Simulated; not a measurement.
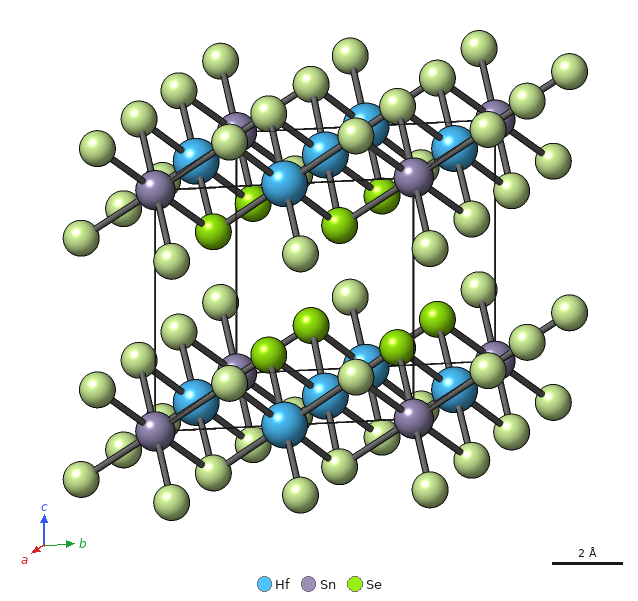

Drawn in the ball-and-stick manner and seen slightly off an axis. The conventional unit cell is outlined; an atom on or near a face, edge or corner is repeated at each equivalent position. Outside the box, the atoms bonded to those within are drawn, in fainter colours.

Hf$_{3}$SnSe$_{8}$, space group P-3m1 (No. 164), a = 7.620 Å, b = 7.620 Å, c = 7.148 Å, α = 90.00°, β = 90.00°, γ = 120.00°. The initial geometry was a structure type filled with these elements by a generator (whether the compound takes this form wasn't checked). Earlier steps of the study, as a rule a relaxation of our own, may have changed the cell and positions, so they can lie some per cent off the listed ones. The program was used for an electronic-structure calculation on it.

This one geometry was computed with an electronic-structure code (DFT, plane waves, PAW) at three levels of theory: r2SCAN, PBE and PBEsol.

Q: Which level gives the highest pressure at this volume, and what does that say about its equilibrium volume?

A: Highest: PBE (0.0 GPa), which points to the largest equilibrium volume. Lowest, with the smallest volume: PBEsol (-2.5 GPa). Levels within 0.5 GPa of each other can't be told apart.

Q: How does the band gap change with the level of theory?

A: All levels give a metal.

Q: Collect the results in a table.

A:
| level | cutoff (eV) | k-mesh of the run's cell | gap (eV) | pressure (GPa) |
| --- | --- | --- | --- | --- |
| r2SCAN | 500 | 6×6×6 | metal | -1.3 |
| PBE | 420 | 6×6×6 | metal | 0.0 |
| PBEsol | 420 | 6×6×6 | metal | -2.5 |

Gaps are taken on the k-mesh, the band path or extra points of each run.

Wall times with 12 atoms in the input: PBEsol single point, 2.1 min; PBE single point, 2.1 min; r2SCAN single point, 3.7 min. They ran on 4 threads of Arm Neoverse V1. Launch command: `dft run input.yaml --threads 4 --pin off --max-ram 8192MiB --backend cpu --events-out ev --progress --plain --runs-dir out`. This isn't a like-for-like benchmark. The hosts were shared with other jobs. The program was a development build.
